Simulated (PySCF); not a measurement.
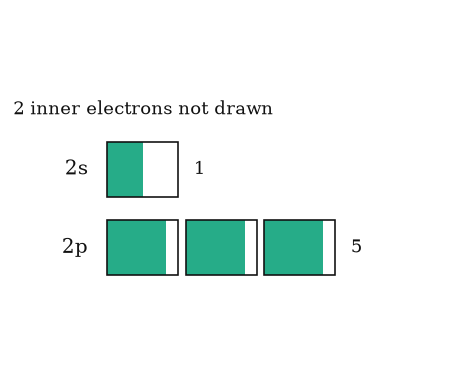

Fig. 1: The outer shells of the nominal configuration: a box for each of the 2l + 1 orbitals, shaded by the share of the shell that is filled, with the electron count at the right.

Atomic calculation, with input and output: F⁺

- system: F⁺, configuration 1s2 2s1 2p5, multiplicity 3.
- method: unrestricted PBE0, x2c-QZVPPall plus 1 even-tempered diffuse shell per l, spin-free X2C-1e, Gaussian nucleus (PySCF)

## Summary

- outcome: converged
- total energy: −98.410728 hartree
- ⟨S²⟩: 2.003
- ⟨L²⟩: 2.01
- SCF iterations: 6
- hardware: 1 CPU thread, shared host
- CPU time: 19 s (integrals apart)

## Remarks

The driver held the occupations shell by shell, and empty s levels lie below the filled 2p. This is not the ground configuration of the species. Limits: unstable response matrix: no polarizability.

## Input file
```python
from pyscf import gto, scf, dft, mp, cc
import basis_set_exchange as bse
mol = gto.M(atom="F 0 0 0", charge=1, spin=2, symmetry="D2h",
            basis=gto.basis.parse(bse.get_basis("x2c-QZVPPall", elements=["F"], fmt="nwchem", augment_diffuse=1)),
            nucmod="G")
mf = dft.UKS(mol, xc="PBE0").sfx2c1e()
mf.irrep_nelec = {'Ag': (2, 1), 'B1u': (1, 1), 'B2u': (1, 1), 'B3u': (1, 0)}
mf.kernel()
```

The script is an equivalent of what the driver set up; the driver started from orbitals of its own, so the log can be shorter than this script's would be, and it computed the properties (radii, ⟨L²⟩, response) afterwards. It held the occupations shell by shell, which the script's counts by irreducible representation don't always enforce.

## The program's output (extracts)
```
damping factor = 0
level_shift factor = 0
DIIS = <class 'pyscf.scf.diis.CDIIS'>
diis_start_cycle = 1
diis_space = 10
diis_damp = 0
SCF conv_tol = 1e-09
SCF conv_tol_grad = None
number electrons alpha = 5  beta = 3
XC functionals = PBE0
    C. Adamo and V. Barone.,  J. Chem. Phys. 110, 6158 (1999)
    M. Ernzerhof and G. E. Scuseria.,  J. Chem. Phys. 110, 5029 (1999)
cycle= 1 E= -98.4106255615806  delta_E= -0.00538  |g|= 0.018  |ddm|= 0.0498
cycle= 2 E= -98.4107142624843  delta_E= -8.87e-05  |g|= 0.00702  |ddm|= 0.00838
cycle= 3 E= -98.4107267989509  delta_E= -1.25e-05  |g|= 0.00238  |ddm|= 0.00268
cycle= 4 E= -98.4107283904077  delta_E= -1.59e-06  |g|= 0.000151  |ddm|= 0.000922
cycle= 5 E= -98.4107284022459  delta_E= -1.18e-08  |g|= 5.69e-06  |ddm|= 9.71e-05
cycle= 6 E= -98.4107284022539  delta_E= -7.93e-12  |g|= 4.06e-07  |ddm|= 1.9e-06
converged SCF energy = -98.4107284022539  <S^2> = 2.0032047  2S+1 = 3.0021357
```

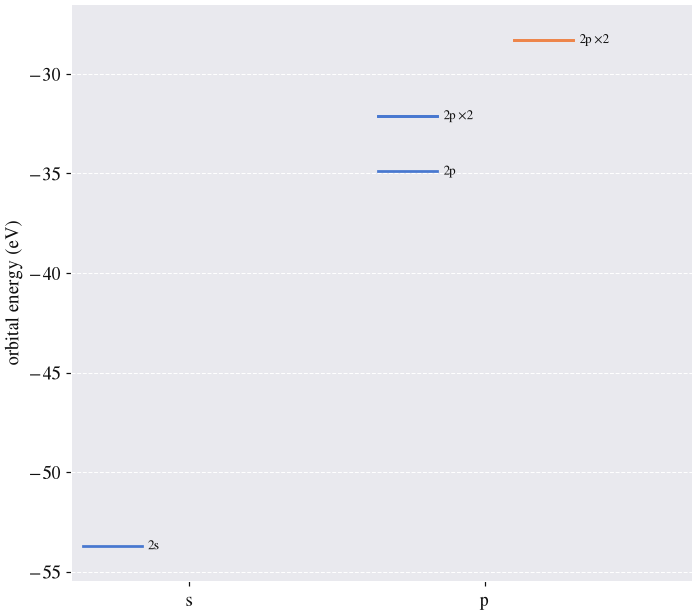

Fig. 2: Orbital energies of the mean field, from the top down to −53.7 eV, by angular momentum, α spin at the left of each column and β at the right; ×n counts the orbitals under one label. Empty levels that the record names by l alone aren't drawn. The highest filled orbital is 2p β at −28.3 eV, the lowest empty one s β at −42.4 eV.
